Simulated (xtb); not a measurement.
Geometry relaxation of HfHOF3 (part 1 of 3)

The run: geometry relaxation of HfHOF3, SMILES [OH][Hf]([F])([F])[F]. Method and program: GFN2-xTB (xtb 6.7.1).

The geometry comes from this level: PBE0-D4/def2-TZVP.

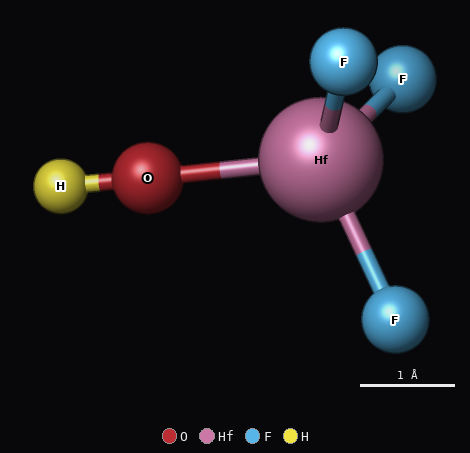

Figure 1. The starting structure (ball-and-stick view, seen at a tilt). Sticks mark near contacts.

Input (mol.coord)
```
$coord
     -1.880844411840      1.097552933183      1.574897752263  o
      0.623231675902     -0.381913649787     -0.533847630207  hf
      2.876163161680     -2.385023341890      1.437892608228  f
     -0.934091623403     -2.479887593346     -3.014302141391  f
      2.511823964853      2.192271277178     -2.202853743476  f
     -3.116914269958      1.836057902686      2.651285752850  h
$end
```

File .CHRG
```
0
```

File .UHF
```
0
```

Hardware: 1 thread of Intel Xeon @ 2.50GHz (Skylake/Cascade Lake), 160 GiB of memory available, shared host.

Run as:
```bash
xtb mol.coord --ohess tight --gfn 2 > out.txt
```

The program's output
```
* xtb version 6.7.1
   ID    Z sym.   atoms
    1    8 o      1
    2   72 hf     2
    3    9 f      3-5
    4    1 h      6

           -------------------------------------------------
          |                Calculation Setup                |
           -------------------------------------------------

          program call               : xtb mol.coord --ohess tight --gfn 2
          coordinate file            : mol.coord
          omp threads                :                     1

           -------------------------------------------------
          |                 G F N 2 - x T B                 |
           -------------------------------------------------

      * Hamiltonian:
        H0-scaling (s, p, d)           1.850000    2.230000    2.230000
        zeta-weighting                 0.500000
      * Dispersion:
        s8                             2.700000
        a1                             0.520000
        a2                             5.000000
        s9                             5.000000
      * Repulsion:
        kExp                           1.500000    1.000000
        rExp                           1.000000
      * Coulomb:
        alpha                          2.000000
        third order                    shell-resolved
        anisotropic                    true
        a3                             3.000000
        a5                             4.000000
        cn-shift                       1.200000
        cn-exp                         4.000000
        max-rad                        5.000000

          ...................................................
          :                      SETUP                      :
          :.................................................:
          :  # basis functions                  27          :
          :  # atomic orbitals                  26          :
          :  # shells                           12          :
          :  # electrons                        32          :
          :  max. iterations                   250          :
          :  Hamiltonian                  GFN2-xTB          :
          :  restarted?                      false          :
          :  GBSA solvation                  false          :
          :  PC potential                    false          :
          :  electronic temp.          300.0000000     K    :
          :  accuracy                    1.0000000          :
          :  -> integral cutoff          0.2500000E+02      :
          :  -> integral neglect         0.1000000E-07      :
          :  -> SCF convergence          0.1000000E-05 Eh   :
          :  -> wf. convergence          0.1000000E-03 e    :
          :  Broyden damping             0.4000000          :
          :  net charge                          0          :
          :  unpaired electrons                  0          :
          ...................................................

 iter      E             dE          RMSdq      gap      omega  full diag
   1     -9.9896514 -0.998965E+01  0.314E+01    0.62       0.0  T
   2    -17.8532634 -0.786361E+01  0.216E+01   15.54       1.0  T
   3    -19.2811992 -0.142794E+01  0.152E+01    9.92       1.0  T
   4    -19.8837998 -0.602601E+00  0.122E+01    7.48       1.0  T
   5    -18.6118633  0.127194E+01  0.141E+01   15.18       1.0  T
   6    -17.7602869  0.851576E+00  0.191E+01    1.07       1.0  T
   7    -18.1476391 -0.387352E+00  0.194E+01    1.04       1.0  T
   8    -20.2735588 -0.212592E+01  0.826E+00    2.33       1.0  T
   9    -20.0494407  0.224118E+00  0.963E+00    2.00       1.0  T
  10    -20.0076096  0.418310E-01  0.996E+00    1.94       1.0  T
  11    -20.5677554 -0.560146E+00  0.369E+00    4.05       1.0  T
  12    -20.4041513  0.163604E+00  0.482E+00    5.93       1.0  T
  13    -20.4719030 -0.677517E-01  0.404E+00    5.88       1.0  T
  14    -20.4921856 -0.202825E-01  0.370E+00    5.91       1.0  T
  15    -20.5116142 -0.194287E-01  0.328E+00    6.07       1.0  T
  16    -20.5192363 -0.762206E-02  0.307E+00    6.16       1.0  T
  17    -20.5424916 -0.232553E-01  0.259E+00    6.00       1.0  T
  18    -20.5500957 -0.760412E-02  0.233E+00    5.98       1.0  T
  19    -20.5529063 -0.281059E-02  0.222E+00    5.96       1.0  T
  20    -20.5536607 -0.754391E-03  0.215E+00    5.97       1.0  T
  21    -20.5546651 -0.100436E-02  0.209E+00    5.97       1.0  T
  22    -20.5616466 -0.698155E-02  0.170E+00    5.87       1.0  T
  23    -20.5702949 -0.864824E-02  0.116E+00    5.63       1.0  T
  24    -20.5754284 -0.513351E-02  0.665E-01    5.41       1.0  T
  25    -20.5773809 -0.195250E-02  0.360E-01    5.27       1.0  T
  26    -20.5779996 -0.618766E-03  0.188E-01    5.20       1.0  T
  27    -20.5782036 -0.203933E-03  0.728E-02    5.17       1.0  T
  28    -20.5782370 -0.334488E-04  0.147E-02    5.15       2.8  T
  29    -20.5782364  0.578733E-06  0.130E-02    5.16       3.1  T
  30    -20.5782375 -0.105542E-05  0.179E-03    5.16      22.8  T
  31    -20.5782375  0.767256E-08  0.144E-03    5.16      28.3  T
  32    -20.5782375 -0.109739E-07  0.883E-05    5.16     462.6  T
  33    -20.5782375 -0.499867E-11  0.745E-05    5.16     548.2  T

   *** convergence criteria satisfied after 33 iterations ***

         #    Occupation            Energy/Eh            Energy/eV
      -------------------------------------------------------------
         1        2.0000           -0.8948226             -24.3494
       ...           ...                  ...                  ...
        10        2.0000           -0.5173190             -14.0770
        11        2.0000           -0.5172515             -14.0751
        12        2.0000           -0.5169588             -14.0672
        13        2.0000           -0.5168985             -14.0655
        14        2.0000           -0.5162070             -14.0467
        15        2.0000           -0.4859736             -13.2240
        16        2.0000           -0.4859710             -13.2239 (HOMO)
        17                         -0.2962685              -8.0619 (LUMO)
        18                         -0.2962233              -8.0606
        19                         -0.2699853              -7.3467
        20                         -0.2681644              -7.2971
        21                         -0.2680528              -7.2941
       ...                                ...                  ...
        26                          0.3133530               8.5268
      -------------------------------------------------------------
                  HL-Gap            0.1897025 Eh            5.1621 eV
             Fermi-level           -0.3911197 Eh          -10.6429 eV

 SCC (total)                   0 d,  0 h,  0 min,  0.014 sec
 SCC setup                      ...        0 min,  0.000 sec (  0.603%)
 Dispersion                     ...        0 min,  0.000 sec (  0.228%)
 classical contributions        ...        0 min,  0.000 sec (  0.097%)
 integral evaluation            ...        0 min,  0.001 sec (  6.477%)
 iterations                     ...        0 min,  0.010 sec ( 70.400%)
 molecular gradient             ...        0 min,  0.003 sec ( 20.769%)
 printout                       ...        0 min,  0.000 sec (  1.316%)

         :::::::::::::::::::::::::::::::::::::::::::::::::::::
         ::                     SUMMARY                     ::
         :::::::::::::::::::::::::::::::::::::::::::::::::::::
         :: total energy             -20.541193537478 Eh    ::
         :: gradient norm              0.041351967685 Eh/a0 ::
         :: HOMO-LUMO gap              5.162067393139 eV    ::
         ::.................................................::
         :: SCC energy               -20.578235837672 Eh    ::
         :: -> isotropic ES            0.049617843992 Eh    ::
         :: -> anisotropic ES         -0.001440033234 Eh    ::
         :: -> anisotropic XC         -0.001788678553 Eh    ::
         :: -> dispersion             -0.002089218310 Eh    ::
         :: repulsion energy           0.037042300194 Eh    ::
         :: add. restraining           0.000000000000 Eh    ::
         :: total charge               0.000000000000 e     ::
         :::::::::::::::::::::::::::::::::::::::::::::::::::::

      -----------------------------------------------------------
     |                   =====================                   |
     |                        A N C O P T                        |
     |                   =====================                   |
     |               Approximate Normal Coordinate               |
     |                Rational Function Optimizer                |
      -----------------------------------------------------------
      -----------------------------------------------------------
     |                   =====================                   |
     |                        A N C O P T                        |
     |                   =====================                   |
     |               Approximate Normal Coordinate               |
     |                Rational Function Optimizer                |
      -----------------------------------------------------------

          ...................................................
          :                      SETUP                      :
          :.................................................:
          :   optimization level             tight          :
          :   max. optcycles                   200          :
          :   ANC micro-cycles                  20          :
          :   degrees of freedom                12          :
          :.................................................:
          :   RF solver                   davidson          :
          :   write xtbopt.log                true          :
          :   linear?                        false          :
          :   energy convergence         0.1000000E-05 Eh   :
          :   grad. convergence          0.8000000E-03 Eh/α :
          :   maxmium RF displ.          1.0000000          :
          :   Hlow (freq-cutoff)         0.1000000E-01      :
          :   Hmax (freq-cutoff)         5.0000000          :
          :   S6 in model hess.         20.0000000          :
          ...................................................

generating ANC from exact Hessian ...
Using Lindh-Hessian (1995)
 Shifting diagonal of input Hessian by    9.7132458960179704E-003
 Lowest  eigenvalues of input Hessian
    0.000000    0.000000    0.000000    0.000000    0.000000    0.000000
    0.010000    0.019506    0.023955    0.026592    0.026818    0.029785
    0.162005    0.225272    0.528771    0.649310    0.658592    1.480123
 Highest eigenvalues
    0.162005    0.225272    0.528771    0.649310    0.658592    1.480123

........................................................................
.............................. CYCLE    1 ..............................
........................................................................

 iter      E             dE          RMSdq      gap      omega  full diag
   1    -20.5782375 -0.205782E+02  0.389E-06    5.16       0.0  T
   2    -20.5782375 -0.106581E-13  0.212E-06    5.16   19265.4  T
   3    -20.5782375  0.106581E-13  0.151E-06    5.16   26996.1  T
     SCC iter.                  ...        0 min,  0.002 sec
     gradient                   ...        0 min,  0.003 sec
 * total energy  :   -20.5411935 Eh     change       -0.4886402E-10 Eh
   gradient norm :     0.0413516 Eh/α   predicted     0.0000000E+00 (-100.00%)
   displ. norm   :     0.2469111 α      lambda       -0.6304366E-02
   maximum displ.:     0.2021077 α      in ANC's #4, #8, #5, ...

........................................................................
.............................. CYCLE    2 ..............................
........................................................................

 iter      E             dE          RMSdq      gap      omega  full diag
   1    -20.5878983 -0.205879E+02  0.106E+00    5.45       0.0  T
   2    -20.5879541 -0.558496E-04  0.623E-01    5.42       1.0  T
   3    -20.5877912  0.162939E-03  0.151E-01    5.48       1.0  T
   4    -20.5879833 -0.192097E-03  0.618E-02    5.40       1.0  T
   5    -20.5879892 -0.588868E-05  0.156E-02    5.40       2.6  T
   6    -20.5879894 -0.197951E-06  0.209E-03    5.40      19.6  T
   7    -20.5879894 -0.465762E-08  0.916E-04    5.40      44.6  T
   8    -20.5879894 -0.343871E-09  0.184E-04    5.40     222.4  T
     SCC iter.                  ...        0 min,  0.003 sec
     gradient                   ...        0 min,  0.003 sec
 * total energy  :   -20.5460562 Eh     change       -0.4862663E-02 Eh
   gradient norm :     0.0237517 Eh/α   predicted    -0.3344356E-02 ( -31.22%)
   displ. norm   :     0.2280906 α      lambda       -0.4420266E-02
   maximum displ.:     0.1895089 α      in ANC's #8, #4, #9, ...

........................................................................
.............................. CYCLE    3 ..............................
........................................................................
```

Cost: the xtb run behind this (6 atoms in its input) took 0.29 s on one thread of Intel Xeon Platinum 8259CL (Skylake/Cascade Lake). The machine was shared with other jobs.
